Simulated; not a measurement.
**CH₆N₂O: trial inputs and their diagnosis**

3 inputs were typed for CH₆N₂O. Each is run as it stands; the log then has to tell whether the result can be used.

Computed with an electronic-structure code, Gaussian basis. Level: the settings change from run to run.

## Step 1: The relaxed structure

An earlier PBE0-D4 in a triple-zeta def2 set relaxation fixed the geometry.

SMILES `NC(N)O`, 10 atoms, charge 0, spin multiplicity 1.

Atoms are counted from 1 here; the program's logs count them from 0.

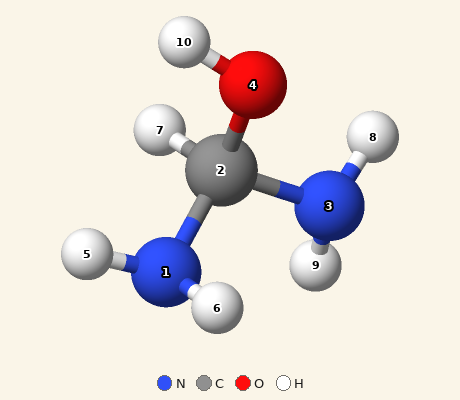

The geometry (nitrogen blue, carbon grey, oxygen red, hydrogen white); atoms are numbered from 1 in the order of the file.

## Step 2: Input 1

in.yaml reads:

```yaml
crystal:
  periodic: [false, false, false]
  atoms:
    - {symbol: N, position_ang: [-1.217981, 0.344460, -0.191909]}
    - {symbol: C, position_ang: [0.123707, -0.148962, -0.172626]}
    - {symbol: N, position_ang: [0.402354, -0.578773, 1.163584]}
    - {symbol: O, position_ang: [1.137389, 0.803303, -0.458622]}
    - {symbol: H, position_ang: [-1.500789, 0.628827, -1.120000]}
    - {symbol: H, position_ang: [-1.292507, 1.134646, 0.438733]}
    - {symbol: H, position_ang: [0.181610, -0.947696, -0.934149]}
    - {symbol: H, position_ang: [1.345326, -0.933656, 1.238239]}
    - {symbol: H, position_ang: [-0.258362, -1.287350, 1.449342]}
    - {symbol: H, position_ang: [1.162353, 0.934000, -1.409591]}
basis:
  gaussian: {orbitals: cc-pVTZ-DK, nuclear_model: gaussian}
hamiltonian: {xc: {name: PBE0}, dispersion: d2}
scf: {lower_state_search: light}
output: {forces: true}
```

Run with:

```bash
$ dft run in.yaml --threads 2 --pin off --events-out ev --progress --plain --max-ram 4352MiB
```

Output:

```text
Error: YAML parse error: error: line 16 column 45: hamiltonian.dispersion: `d2` is not `none`, `rvv10`, `d3bj`, `d3bjatm`, `d4` or a map `{method: …, s8: …, a1: …, a2_bohr: …}` (numbers without units, a2 in bohr) or `{method: …, functional: …}`
  --> <input>:16:45
   |
14 | basis:
15 |   gaussian: {orbitals: cc-pVTZ-DK, nuclear_model: gaussian}
16 | hamiltonian: {xc: {name: PBE0}, dispersion: d2}
   |                                             ^ hamiltonian.dispersion: `d2` is not `none`, `rvv10`, `d3bj`, `d3bjatm`, `d4` or a map `{method: …, s8: …, a1: …, a2_bohr: …}` (numbers without units, a2 in bohr) or `{method: …, functional: …}`
17 | scf: {lower_state_search: light}
18 | output: {forces: true}
   |
```

It took 0.05 s on 2 threads of AMD EPYC 9B14, shared host.

**Diagnosis.** The program refused the input. d2 isn't among the dispersion terms that the program offers. To mend it, name d3bj, d3bjatm, d4 or rvv10, or leave the key out.

## Step 3: Input 2

in.yaml reads:

```yaml
crystal:
  periodic: [false, false, false]
  atoms:
    - {symbol: N, position_ang: [-1.065087, 0.206218, -0.058242]}
    - {symbol: C, position_ang: [0.147485, -0.066115, 0.018155]}
    - {symbol: N, position_ang: [0.205013, -0.631405, 1.154880]}
    - {symbol: O, position_ang: [1.170342, 0.569091, -0.387875]}
    - {symbol: H, position_ang: [-1.355696, 0.774684, -1.185432]}
    - {symbol: h, position_ang: [-1.676145, 1.213729, 0.433604]}
    - {symbol: H, position_ang: [0.006611, -1.037504, -0.764374]}
    - {symbol: H, position_ang: [1.339025, -0.895830, 1.428737]}
    - {symbol: H, position_ang: [-0.215214, -1.303954, 1.225671]}
    - {symbol: H, position_ang: [1.027157, 0.900595, -1.657877]}
basis:
  gaussian: {orbitals: def2-mTZVPP}
hamiltonian: {xc: {name: RPBE}}
output: {forces: true}
```

The command is unchanged.

Output:

```text
Error: YAML parse error: error: line 9 column 16: `h` is not an element symbol (H … Og, case-exact)
  --> <input>:9:16
   |
 7 |     - {symbol: O, position_ang: [1.170342, 0.569091, -0.387875]}
 8 |     - {symbol: H, position_ang: [-1.355696, 0.774684, -1.185432]}
 9 |     - {symbol: h, position_ang: [-1.676145, 1.213729, 0.433604]}
   |                ^ `h` is not an element symbol (H … Og, case-exact)
10 |     - {symbol: H, position_ang: [0.006611, -1.037504, -0.764374]}
11 |     - {symbol: H, position_ang: [1.339025, -0.895830, 1.428737]}
   |
```

Run time: 0.05 s. Hardware: 2 threads of AMD EPYC 9B14, shared host.

**Diagnosis.** The program refused the input. An element symbol is wrong. Its coordinates are also moved off the relaxed structure. Cure: correct the symbol.

## Step 4: Input 3

in.yaml reads:

```yaml
crystal:
  periodic: [false, false, false]
  atoms:
    - {symbol: N, position_ang: [-1.217981, 0.344460, -0.191909]}
    - {symbol: C, position_ang: [0.123707, -0.148962, -0.172626]}
    - {symbol: N, position_ang: [0.402354, -0.578773, 1.163584]}
    - {symbol: O, position_ang: [1.137389, 0.803303, -0.458622]}
    - {symbol: H, position_ang: [-1.500789, 0.628827, -1.120000]}
    - {symbol: H, position_ang: [-1.292507, 1.134646, 0.438733]}
    - {symbol: H, position_ang: [0.181610, -0.947696, -0.934149]}
    - {symbol: H, position_ang: [1.345326, -0.933656, 1.238239]}
    - {symbol: H, position_ang: [-0.258362, -1.287350, 1.449342]}
    - {symbol: H, position_ang: [1.162353, 0.934000, -1.409591]}
basis:
  gaussian: {orbitals: pcseg-2}
magnetization: {spin_polarized: true, initial_magnetization: 0}
hamiltonian: {xc: {name: PBE0}, dispersion: d2}
```

Same command.

Output:

```text
Error: YAML parse error: error: line 17 column 45: hamiltonian.dispersion: `d2` is not `none`, `rvv10`, `d3bj`, `d3bjatm`, `d4` or a map `{method: …, s8: …, a1: …, a2_bohr: …}` (numbers without units, a2 in bohr) or `{method: …, functional: …}`
  --> <input>:17:45
   |
15 |   gaussian: {orbitals: pcseg-2}
16 | magnetization: {spin_polarized: true, initial_magnetization: 0}
17 | hamiltonian: {xc: {name: PBE0}, dispersion: d2}
   |                                             ^ hamiltonian.dispersion: `d2` is not `none`, `rvv10`, `d3bj`, `d3bjatm`, `d4` or a map `{method: …, s8: …, a1: …, a2_bohr: …}` (numbers without units, a2 in bohr) or `{method: …, functional: …}`
```

It took 0.05 s on 2 threads of AMD EPYC 9B14, shared host.

**Diagnosis.** The program refused the input. d2 isn't among the dispersion terms that the program offers. Fix: name d3bj, d3bjatm, d4 or rvv10, or leave the key out.

## Step 5: Summary

```tsv
input	level	ended	cause	time
1	PBE0/cc-pVTZ-DK	refused	d2 isn't among the dispersion terms that the program offers	0.05 s
2	RPBE/def2-mTZVPP	refused	an element symbol is wrong	0.05 s
3	PBE0/pcseg-2	refused	d2 isn't among the dispersion terms that the program offers	0.05 s
```

In words: 3 refused. A refusal costs next to no computing time.
